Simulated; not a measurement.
## Ti2NCl2 MXene bilayer (AA) in a perpendicular field

What dipole does a perpendicular field induce in the Ti2NCl2 MXene bilayer (AA)? A positive field points along +c.

Main program and level: unnamed code; plane-wave DFT, PBE-D3(BJ), built-in PAW.

## Step 1: Set-up

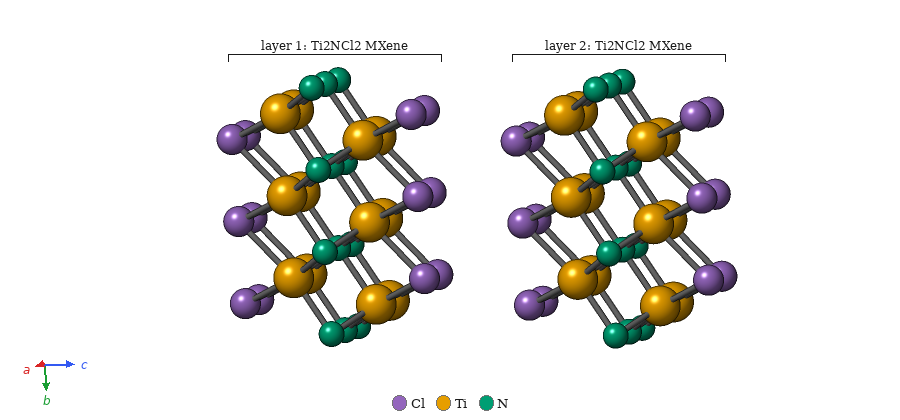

The cell as given, from the side, with the c axis across the page (chlorine purple, titanium orange, nitrogen teal). 2×3×1 cells are drawn. Some periodic images of atoms are drawn too.

The cell holds 10 atoms: 4 Cl, 4 Ti and 2 N. Cell: a = 3.029 Å, b = 3.029 Å, c = 60.601 Å, α = 90.0°, β = 90.0°, γ = 120.0°. Regions: layer 1: Ti2NCl2 MXene, 5 atoms (2 Cl, 2 Ti and 1 N); layer 2: Ti2NCl2 MXene, 5 atoms (2 Cl, 2 Ti and 1 N). Vacuum lies along c.

## Step 2: Relaxation

The starting cell is a guess, so the in-plane lattice and the atoms are relaxed first, with the slab cut off from its images along the normal.

input.yaml

```yaml
crystal:
  lattice:
    - [3.02874, 0.0, 0.0]
    - [-1.51437, 2.6229657815, 0.0]
    - [0.0, 0.0, 60.6013324684]
  atoms:
    - { symbol: Cl, position: [0.3333333333, 0.6666666667, 0.37787948] }
    - { symbol: Ti, position: [0.6666666667, 0.3333333333, 0.406431212], spin: 1.0 }
    - { symbol: "N", position: [0.0, 0.0, 0.4261512423] }
    - { symbol: Ti, position: [0.3333333333, 0.6666666667, 0.4458712726], spin: 1.0 }
    - { symbol: Cl, position: [0.6666666667, 0.3333333333, 0.4744230046] }
    - { symbol: Cl, position: [0.3333333333, 0.6666666667, 0.5255769954] }
    - { symbol: Ti, position: [0.6666666667, 0.3333333333, 0.5541287274], spin: -1.0 }
    - { symbol: "N", position: [0.0, 0.0, 0.5738487577] }
    - { symbol: Ti, position: [0.3333333333, 0.6666666667, 0.593568788], spin: -1.0 }
    - { symbol: Cl, position: [0.6666666667, 0.3333333333, 0.62212052] }
  periodic: [true, true, false]
magnetization:
  spin_polarized: true
kpoints:
  mp_grid: { grid: [12, 12, 1] }
hamiltonian:
  xc: pbe
  dispersion: d3bj
scf:
  occupations: { method: fermi_dirac, width: 0.05 }
  convergence: { dr2_threshold: 1.0e-09 }
relax:
  f_tol: 0.004
  max_steps: 90
  cell: {}
output:
  write_potential: true
  write_density: true
  volumetric_format: npy
```

Started as:

```sh
dft run input.yaml --threads 4 --pin off --max-ram 12288MiB --backend cpu --events-out ev --progress --plain --runs-dir out
```

Numbers of over 12 decimals in the logs are rounded to 6 here.

Output:

```text
Warning: relax.cell: scf.convergence.dr2_threshold = 1e-9 eV is looser than the 1.6257358084e-10 eV advised for a relaxation that steers and ends on the stress (1e-10 eV for each atom of the cell: 10, times the square of relax.cell.stress_2d_tol = 0.05 N/m over 24.8 Å (the atoms' height at the walk's start and 5 Å past either face), 2.016e-2 GPa, over a crystal's default 0.05). What an SCF threshold leaves in a stress goes as its square root, and in the free energy as the threshold itself, and one threshold admits the most on a small cell: [figures from the program's tests cut] Set scf.convergence.dr2_threshold to 1.6257358084e-10 eV or tighter. [rest of the remark cut]
Engine: dft, x86_64-unknown-linux-gnu
Pseudopotentials: kind: paw
Pseudopotential: Cl, paw, valence charge 7, recommended cutoff 420 eV (normal), Cl.paw
Pseudopotential: Ti, paw, valence charge 12, recommended cutoff 420 eV (normal), Ti.paw
Pseudopotential: N, paw, valence charge 5, recommended cutoff 420 eV (normal), N.paw
Functional definition: PBE
  parameter kappa = 0.804
  parameter beta = 0.066725
  exchange = pbe_x(kappa = kappa, mu = beta*pi^2/3)
  correlation = pbe_c(beta = beta)
Crystal: 10 atoms, lattice volume = 481.434 Å³
Basis set: ecut = 420 eV, 9287 PW (Γ), exchange–correlation on 48×48×864 points (8 copies of the dense FFT grid, shifted against one another)
Bands: 55, of which v1, the nominal top of the filled ones, is band 43 counted from 1 (42 counted from 0)
Symmetry: 6 space group operations
Space group: P3m1 (ITA 156), of the structure as read, at distance tolerance 7.8e-5 Å
Magnetic group: BNS 164.87 (UNI 1317), of the structure as read, at distance tolerance 7.8e-5 Å
k-points: 19 of 144 (time reversal used)
Non-local potential: Cl, projectors of the file, l = 0: 2, l = 1: 2, l = 2: 2
Non-local potential: Ti, projectors of the file, l = 0: 3, l = 1: 2, l = 2: 3, l = 3: 1
Non-local potential: N, projectors of the file, l = 0: 2, l = 1: 2, l = 2: 1
PAW form: soft (Blöchl's): semilocal exchange-correlation on the pseudo side does not see the compensation charge
PAW one-centre angular grid: Cl, 110 points (default); XC on 64 Gauss nodes
PAW one-centre angular grid: Ti, 590 points (default); XC on 64 Gauss nodes
PAW one-centre angular grid: N, 110 points (default); XC on 64 Gauss nodes
Initial density: superposition of atomic densities (neutral atoms: chi_scale 0, normalization atom)
Starting moments: Σ|m| = 4 μB on 4 of 10 sites
Starting magnetic order: antiferromagnet; an inversion exchanges its spin sublattices: spin-degenerate at every k-point
Initial wavefunctions: pseudopotential atomic-orbital guess
Functional: x = pbe(κ = 0.804, μ = 0.219515), c = pbe(β = 0.066725)
SCF iter   1: F=—  HF=-15110.553502 eV  |F-HF|=—  |Δ(HF+E_count)|=         —  Δρ=3.16e-2 (↑3.16e-2 ↓3.16e-2)  dr2=3.49e1  dr2_m=5.71e-1  M=-0.000 μB ∫|m|=2.151 μB  β_m=0.30  ethr=3.10e-3  ⟨swp⟩=10.8  Hψ=12759  notcnv=0
Mixer restart at iter 1: flushing history
preconditioner: auto → LDOS  [metal: Δε(μ)=0.024 eV  Ē_g=9.920 eV  σ=0.050 eV  W_gap=0.12  n_scr=38 (ndim 8)  ℏωp=12.4 eV  f_vac=0.698  D(μ)=3.97/eV (n_scr^D=22)]
spin=Collinear: LDOS preconditioning applied to the charge; magnetization (m = ρ↑ − ρ↓) channel mixes plain (no charge-response kernel on spin).
SCF iter   2: F=—  HF=-15106.186300 eV  |F-HF|=—  |Δ(HF+E_count)|=    4.37e0  Δρ=2.18e-2 (↑2.18e-2 ↓2.18e-2)  dr2=1.45e1  dr2_m=3.63e-1  M=-0.000 μB ∫|m|=1.882 μB  β_m=0.55  ethr=3.10e-3  ⟨swp⟩=3.5  Hψ=4473  notcnv=0  defer=84
SCF iter   3: F=—  HF=-15103.222552 eV  |F-HF|=—  |Δ(HF+E_count)|=    2.96e0  Δρ=5.67e-3 (↑5.64e-3 ↓5.67e-3)  dr2=1.28e-1  dr2_m=9.91e-2  M=-0.000 μB ∫|m|=1.063 μB  β_m=0.55  ethr=3.10e-3  ⟨swp⟩=4.4  Hψ=5055  notcnv=0  defer=62
SCF iter   4: F=—  HF=-15103.471161 eV  |F-HF|=—  |Δ(HF+E_count)|=         —  Δρ=5.46e-3 (↑5.46e-3 ↓5.46e-3)  dr2=1.40e-2  dr2_m=1.26e-1  M=0.000 μB ∫|m|=0.377 μB  β_m=0.55  ethr=1.48e-4  ⟨swp⟩=5.3  Hψ=5925  notcnv=0  defer=32
SCF iter   5: F=—  HF=-15103.466616 eV  |F-HF|=—  |Δ(HF+E_count)|=   4.55e-3  Δρ=2.81e-3 (↑2.81e-3 ↓2.80e-3)  dr2=5.71e-3  dr2_m=3.32e-2  M=0.000 μB ∫|m|=0.229 μB  β_m=0.78  ethr=1.63e-5  ⟨swp⟩=3.1  Hψ=4681  notcnv=0  defer=32
SCF iter   6: F=—  HF=-15103.469360 eV  |F-HF|=—  |Δ(HF+E_count)|=   2.74e-3  Δρ=4.97e-4 (↑4.97e-4 ↓4.93e-4)  dr2=3.88e-3  dr2_m=3.69e-4  M=0.000 μB ∫|m|=0.039 μB  β_m=0.72  ethr=6.64e-6  ⟨swp⟩=4.2  Hψ=5507  notcnv=0  defer=36
SCF iter   7: F=—  HF=-15103.468639 eV  |F-HF|=—  |Δ(HF+E_count)|=   7.21e-4  Δρ=1.73e-4 (↑1.56e-4 ↓1.73e-4)  dr2=9.79e-5  dr2_m=1.07e-4  M=0.000 μB ∫|m|=0.021 μB  β_m=0.78  ethr=4.51e-6  ⟨swp⟩=3.7  Hψ=4755  notcnv=0  defer=32
SCF iter   8: F=—  HF=-15103.468722 eV  |F-HF|=—  |Δ(HF+E_count)|=   8.35e-5  Δρ=5.63e-5 (↑5.63e-5 ↓3.04e-5)  dr2=2.53e-5  dr2_m=5.23e-6  M=0.000 μB ∫|m|=0.004 μB  β_m=0.77  ethr=1.14e-7  ⟨swp⟩=3.6  Hψ=4961  notcnv=0  defer=32
SCF iter   9: F=—  HF=-15103.468717 eV  |F-HF|=—  |Δ(HF+E_count)|=   5.82e-6  Δρ=2.87e-5 (↑1.70e-5 ↓2.87e-5)  dr2=2.83e-5  dr2_m=4.94e-7  M=0.000 μB ∫|m|=0.001 μB  β_m=0.64  ethr=2.95e-8  ⟨swp⟩=3.2  Hψ=4204  notcnv=0  defer=32
SCF iter  10: F=—  HF=-15103.468715 eV  |F-HF|=—  |Δ(HF+E_count)|=   1.66e-6  Δρ=1.12e-5 (↑9.90e-6 ↓1.12e-5)  dr2=2.98e-6  dr2_m=2.41e-7  M=0.000 μB ∫|m|=0.000 μB  β_m=0.68  ethr=2.95e-8  ⟨swp⟩=2.1  Hψ=2651  notcnv=0  defer=32
SCF iter  11: F=—  HF=-15103.468715 eV  |F-HF|=—  |Δ(HF+E_count)|=   2.46e-7  Δρ=2.70e-6 (↑2.70e-6 ↓2.58e-6)  dr2=3.24e-7  dr2_m=3.35e-9  M=0.000 μB ∫|m|=0.000 μB  β_m=0.61  ethr=3.47e-9  ⟨swp⟩=3.0  Hψ=3757  notcnv=0  defer=32
SCF iter  12: F=—  HF=-15103.468715 eV  |F-HF|=—  |Δ(HF+E_count)|=   1.21e-7  Δρ=1.33e-6 (↑1.33e-6 ↓1.05e-6)  dr2=1.60e-7  dr2_m=1.87e-9  M=0.000 μB ∫|m|=0.000 μB  β_m=0.79  ethr=3.76e-10  ⟨swp⟩=3.1  Hψ=3942  notcnv=0  defer=32
SCF iter  13: F=—  HF=-15103.468715 eV  |F-HF|=—  |Δ(HF+E_count)|=   1.42e-7  Δρ=5.39e-7 (↑5.39e-7 ↓4.08e-7)  dr2=1.31e-8  dr2_m=4.21e-10  M=0.000 μB ∫|m|=0.000 μB  β_m=0.75  ethr=1.86e-10  ⟨swp⟩=1.7  Hψ=2627  notcnv=0  defer=32
SCF iter  14: F=—  HF=-15103.468715 eV  |F-HF|=—  |Δ(HF+E_count)|=   3.90e-8  Δρ=2.49e-7 (↑1.85e-7 ↓2.49e-7)  dr2=2.76e-9  dr2_m=6.92e-11  M=0.000 μB ∫|m|=0.000 μB  β_m=0.87  ethr=1.52e-11  ⟨swp⟩=3.3  Hψ=4218  notcnv=0  defer=32
SCF iter  15: F=—  HF=-15103.468715 eV  |F-HF|=—  |Δ(HF+E_count)|=   1.79e-9  Δρ=1.68e-7 (↑1.68e-7 ↓1.53e-7)  dr2=5.75e-10  dr2_m=8.52e-12  M=0.000 μB ∫|m|=0.000 μB  β_m=0.69  ethr=3.20e-12  ⟨swp⟩=2.9  Hψ=4082  notcnv=0  defer=32
[...]
relax step   9: F+E_penalty+E_count = -15104.55684870 eV  Δ(F+E_penalty+E_count) = -9.125e-5 eV  max|allowed force component| = 5.946e-3 eV/Å  Δτ_max = 0.0036 Å  P = +0.109 N/m  Ω = 536.963 Å³  energy of the carried Pulay correction = -2.381e-4 eV  fix = [c, alpha, beta]  reactions: c +0.000 N/m  (8 SCF iters, accepted)
relax step  10: F+E_penalty+E_count = -15104.55681484 eV  Δ(F+E_penalty+E_count) = +3.387e-5 eV  max|allowed force component| = 1.241e-4 eV/Å  Δτ_max = 0.0002 Å  P = -0.001 N/m  Ω = 537.162 Å³  energy of the carried Pulay correction = -2.846e-4 eV  fix = [c, alpha, beta]  reactions: c -0.000 N/m  (7 SCF iters, accepted)
iter 1 solved again at ethr=1.07e-7 eV; its pass at ethr=3.10e-3 eV (dr2=9.21e-5 eV) is discarded
SCF iter   1: F=—  HF=-15104.556495 eV  |F-HF|=—  |Δ(HF+E_count)|=         —  Δρ=1.09e-5 (↑1.09e-5 ↓1.09e-5)  dr2=7.39e-8  dr2_m=3.46e-11  M=0.000 μB ∫|m|=0.000 μB  β_m=0.65  ethr=1.07e-7  ⟨swp⟩=7.5  Hψ=22013  notcnv=0
preconditioner: auto → LDOS  [metal: Δε(μ)=0.034 eV  Ē_g=8.958 eV  σ=0.050 eV  W_gap=0.17  n_scr=34 (ndim 8)  ℏωp=11.8 eV  f_vac=0.717  D(μ)=4.36/eV (n_scr^D=22)]
spin=Collinear: LDOS preconditioning applied to the charge; magnetization (m = ρ↑ − ρ↓) channel mixes plain (no charge-response kernel on spin).
SCF iter   2: F=—  HF=-15104.556966 eV  |F-HF|=—  |Δ(HF+E_count)|=   4.72e-4  Δρ=3.91e-6 (↑3.91e-6 ↓3.91e-6)  dr2=2.63e-8  dr2_m=1.07e-11  M=0.000 μB ∫|m|=0.000 μB  β_m=0.52  ethr=8.60e-11  ⟨swp⟩=5.7  Hψ=7206  notcnv=0
SCF iter   3: F=—  HF=-15104.557052 eV  |F-HF|=—  |Δ(HF+E_count)|=   8.58e-5  Δρ=1.94e-6 (↑1.94e-6 ↓1.94e-6)  dr2=2.56e-9  dr2_m=6.37e-12  M=0.000 μB ∫|m|=0.000 μB  β_m=0.58  ethr=3.06e-11  ⟨swp⟩=3.1  Hψ=3633  notcnv=0
SCF iter   4: F=-15104.557109 eV  HF=-15104.557109 eV  |F-HF|=7.30e-7  |Δ(HF+E_count)|=   5.64e-5  Δρ=1.32e-7 (↑1.30e-7 ↓1.32e-7)  dr2=7.46e-10  dr2_m=9.04e-13  M=0.000 μB ∫|m|=0.000 μB  ethr=1.16e-12  ⟨swp⟩=15.3  Hψ=20179  notcnv=0
the starting moments were not kept: the SCF closed with an absolute magnetisation of 3.6e-6 μB, where they sum to 4 μB in size (4 sites). That is at most 0.1 of that sum. Measured as dr2_m measures the in/out step, that magnetisation stands 1.2e-12 eV from none, at or under the dr2_threshold of 1.0e-9 eV: it is no larger than a step whose dr2_m would equal this threshold.
SCF 11 converged in 4 iterations: F = -15104.557109 eV  dr2 = 7.46e-10
relax step  11: F+E_penalty+E_count = -15104.55710940 eV  Δ(F+E_penalty+E_count) = -2.946e-4 eV  max|allowed force component| = 1.244e-4 eV/Å  Δτ_max = 0.0000 Å  P = -0.001 N/m  Ω = 537.162 Å³  fix = [c, alpha, beta]  reactions: c -0.000 N/m  stress off target by 9.48e-4 N/m on what of the cell is left free  SCF on the basis re-selected at this cell (its energy is not comparable with the rows above)  (4 SCF iters)
basis re-selected at this cell: Δ(F+E_penalty+E_count) = -2.946e-4 eV, ΔP = -0.000 N/m vs the last step (what re-selecting the basis moved, of the pressure what is left beyond the Pulay correction that the steps carried, after the strain that the cell walked since its last selection, with what the two solves' SCF thresholds leave and, on support functions, any second-order correction that the steps lacked; it is no m [...]
WARN: The output density's exchange-correlation potential varies sharply where the density is thin. Do not read a vacuum level from v_tot or v_xc, or from such a field of the output density. On a cell that repeats whose density bears no net charge and no dipole along the vacuum's axis use v_es (v_loc + v_h of the components); under efield.dipole_correction with no amplitude use v_es + v_field, which holds any externa [...]
SCF converged after 4 iterations
Magnetization: 0.0000 μB (43.0000 up, 43.0000 down)
Absolute magnetization: 0.0000 μB (∫|ρ↑−ρ↓|, with the PAW one-centre terms)
Spin contamination: 0.0000 ħ² per cell (⟨S²⟩ above its minimum at these occupations)
Per-site moments (μB) at R_I (Å): [(-1.781156887503283e-8, 1.029791), (-5.022666465959769e-7, 0.869485), (2.252888025920032e-7, 0.869485), (-4.649270940583012e-7, 0.869846), (-1.9170446597597986e-8, 1.027799), (1.5146402840635074e-8, 1.027799), (4.946866002506878e-7, 0.869846), (-2.3318997028900495e-7, 0.869485), (5.137410535599305e-7, 0.869485), (1.2900285651111058e-8, 1.029791)]
Free energy (F): -15104.557109 eV
Harris-Foulkes:  -15104.557109 eV  (|F-HF|=7.30e-7)
Internal energy: -15104.523519 eV  (E = F + TS)
E sigma→0 (E₀):  -15104.540314 eV
Entropy (-TS):   -0.033590 eV (-3.359 meV/atom)
Fermi energy:    -4.262777 eV
--- Per-component energies (eV) ---
  E_band       = -2039.906237
  E_kinetic    = 2011.622314
  E_local      = -753161.806057  (includes V_loc(G=0)·N_el)
  E_nonlocal   = 235.393230
  E_hartree    = 375361.699480
  E_xc         = -946.690995
  E_vxc        = -1140.077612  (∫ρ·V_xc dr)
  E_paw        = -7081.791902  (= ΣΔE_a)
  E_vpaw       = -708.442872  (= ΣTr[D̂ρ^β])
  E_aug_tail   = 0.000950  (compensation charges beyond the density's cutoff)
  E_ewald      = 368480.498496
  E_disp       = -3.449036  (pairwise vdW)
  E_smearing   = -0.033590  (= −TS)
  E_closure    = 0.000000  (closes the sum)
  Σ components = -15104.557109   (vs F -15104.557109, Δ=0.00e0)
--- Forces (eV/Å), atoms counted from 1 ---
  atom   1  Cl     0.00000000    -0.00000000     0.00000114
  atom   2  Ti     0.00000000     0.00000000     0.00004622
  atom   3  N     -0.00000000    -0.00000000     0.00010920
  atom   4  Ti    -0.00000000    -0.00000000    -0.00011201
  atom   5  Cl    -0.00000000     0.00000000    -0.00002675
  atom   6  Cl    -0.00000000    -0.00000000     0.00002638
  atom   7  Ti     0.00000000     0.00000000     0.00012447
  atom   8  N      0.00000000     0.00000000    -0.00010890
  atom   9  Ti     0.00000000    -0.00000000    -0.00005928
  atom  10  Cl     0.00000000     0.00000000    -0.00000010
  max |Σ_I F_I| component: 3.69e-7 eV/Å
--- 2D stress c σ (N/m, compression-positive) ---
       -0.000948      -0.000000       0.000000
       -0.000000      -0.000948      -0.000000
        0.000000      -0.000000      -0.000000
  P = ½ c Tr σ = -0.0009 N/m
--- Band table (eV; the first three rows and the last of 38) ---
  k-point 0 ↑: bands = [... 39 lower, -7.2000, -5.0200, -5.0200, -5.0189, -5.0189, -3.8713, -3.8520, -3.0652, ... 8 higher]
  k-point 1 ↑: bands = [... 39 lower, -7.3405, -5.1027, -5.0989, -4.8833, -4.8800, -3.8721, -3.8464, -3.2136, ... 8 higher]
  k-point 2 ↑: bands = [... 39 lower, -7.6390, -5.4175, -5.3940, -4.5572, -4.5511, -3.8749, -3.8320, -3.3152, ... 8 higher]
  k-point 18 ↓: bands = [... 39 lower, -8.8141, -4.3330, -4.3330, -4.3232, -4.3189, -4.3189, -4.2413, -2.4883, ... 8 higher]
  the weakly bound empty levels are not read free of the cell's end (no_gap_told)
--- Relaxed structure (9 steps of the walk, 9 accepted, 2 SCFs on fresh bases) ---
  F+E_penalty+E_count = -15104.55710940 eV   max|allowed force component| = 1.244e-4 eV/Å   (the final SCF, on the basis selected at the relaxed cell)
  cell:  # Å, volume = 537.1622 Å³
    - [3.199236, 6.309629538470211e-18, 0]
    - [-1.599618, 2.770620, 0]
    - [0, 0, 60.6013324684]
  atoms:
    - { symbol: Cl, position: [0.333333, 0.666667, 0.386018] }
    - { symbol: Ti, position: [0.666667, 0.333333, 0.413731] }
    - { symbol: N, position: [3.2118741409526753e-18, 0, 0.430489] }
    - { symbol: Ti, position: [0.333333, 0.666667, 0.447276] }
    - { symbol: Cl, position: [0.666667, 0.333333, 0.474871] }
    - { symbol: Cl, position: [0.333333, 0.666667, 0.525129] }
    - { symbol: Ti, position: [0.666667, 0.333333, 0.552724] }
    - { symbol: N, position: [-3.211874153464898e-18, 0, 0.569511] }
    - { symbol: Ti, position: [0.333333, 0.666667, 0.586269] }
    - { symbol: Cl, position: [0.666667, 0.333333, 0.613982] }
```

It took 4.6 min on 4 threads of Intel Xeon Platinum 8375C at 2.90GHz (Ice Lake), shared host; peak memory 1.8 GiB; 18 min of CPU time.

The steps of the relaxation:

```tsv
step	energy less that of the first step (eV)	largest force component (eV/Å)	volume (Å³)
1	0.0000	1.7110	481.43
2	-0.9986	0.3653	525.50
3	-1.0482	0.2793	537.54
4	-1.0612	0.0875	536.64
5	-1.0621	0.0451	535.84
6	-1.0624	0.0030	535.93
7	-1.0624	0.0017	535.93
8*	-1.0880	0.0020	535.93
9	-1.0881	0.0059	536.96
10	-1.0881	0.0001	537.16
11*	-1.0884	0.0001	537.16
```

Relaxation steps marked * repeat the geometry before them on a plane-wave basis chosen anew for their cell, so energy and pressure can jump there.

The run keeps the 6 symmetry operations that it works with, so distortions that break them were not tested.

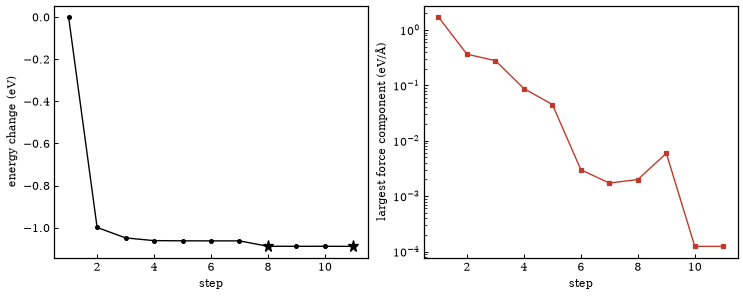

Energy and largest force along the relaxation. Stars mark steps on a basis chosen anew.

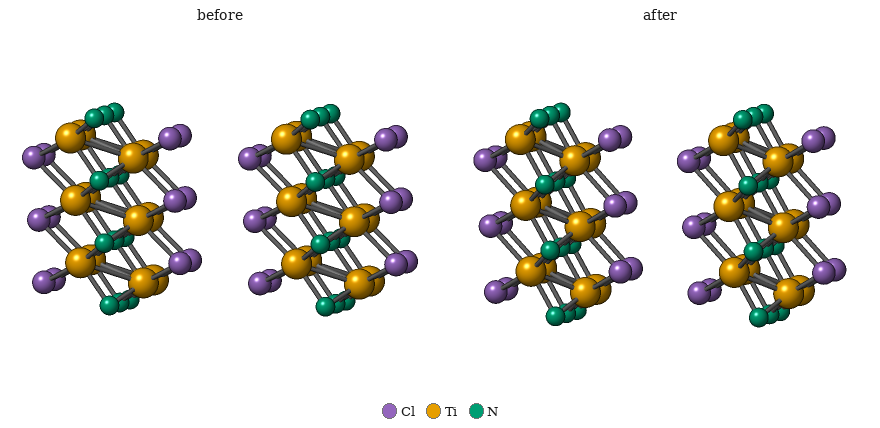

Before and after, at one scale.

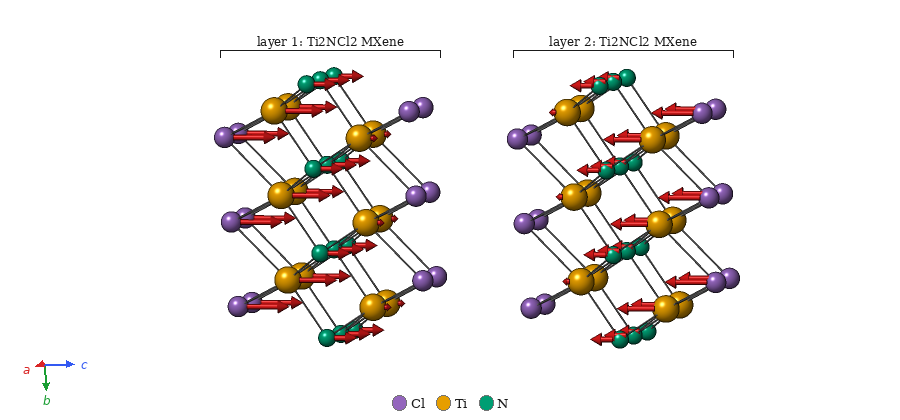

Displacements in the relaxation, exaggerated, measured against the changing cell; the longest in the cell stands for 0.49 Å. 2×3×1 cells are drawn. Some periodic images of atoms are drawn too.

```tsv
cell as run	before	after	change
a (Å)	3.029	3.199	+5.6 %
b (Å)	3.029	3.199	+5.6 %
```

The atoms that moved most (Å, along periodic axes as changes of fractional coordinates times the final cell, across vacuum about the mean position):

```tsv
atom	dx	dy	dz	length
Cl10	0.000	0.000	-0.493	0.493
Cl1	0.000	0.000	0.493	0.493
Ti9	0.000	0.000	-0.442	0.442
Ti2	0.000	0.000	0.442	0.442
N8	0.000	0.000	-0.263	0.263
N3	0.000	0.000	0.263	0.263
Ti4	0.000	0.000	0.085	0.085
Ti7	0.000	0.000	-0.085	0.085
```

The relaxed structure:

```cif
data_structure
_symmetry_space_group_name_H-M 'P 1'
_symmetry_Int_Tables_number 1
_cell_length_a 3.1992
_cell_length_b 3.1992
_cell_length_c 60.6013
_cell_angle_alpha 90.000
_cell_angle_beta 90.000
_cell_angle_gamma 120.000
_cell_volume 537.16
loop_
_atom_site_label
_atom_site_type_symbol
_atom_site_fract_x
_atom_site_fract_y
_atom_site_fract_z
_atom_site_occupancy
Cl1 Cl 0.33333 0.66667 0.38602 1
Ti2 Ti 0.66667 0.33333 0.41373 1
N3 N 0.00000 0.00000 0.43049 1
Ti4 Ti 0.33333 0.66667 0.44728 1
Cl5 Cl 0.66667 0.33333 0.47487 1
Cl6 Cl 0.33333 0.66667 0.52513 1
Ti7 Ti 0.66667 0.33333 0.55272 1
N8 N 0.00000 0.00000 0.56951 1
Ti9 Ti 0.33333 0.66667 0.58627 1
Cl10 Cl 0.66667 0.33333 0.61398 1
```

Numbers from this step:

```yaml
energy_at_zero_smearing: -15104.5403 eV
```

The lattice constant a goes from 3.029 to 3.199 Å.

(Part 1 of 3 ends here.)

[Logs are printed without paths, hosts, clocks, repeated set-up lines and the standing remarks that a program may print on its own settings, such as how far it seeks lower states.]

[Hosts, paths, dates, database ids (printed as entryN), source tags and the programs' standing remarks are cut or masked in the printed files.]

[Maps of the electrostatic potential energy from the program leave out the sawtooth potential of an applied field or a dipole correction, so their vacuum need not be flat; planar profiles and work functions include it.]
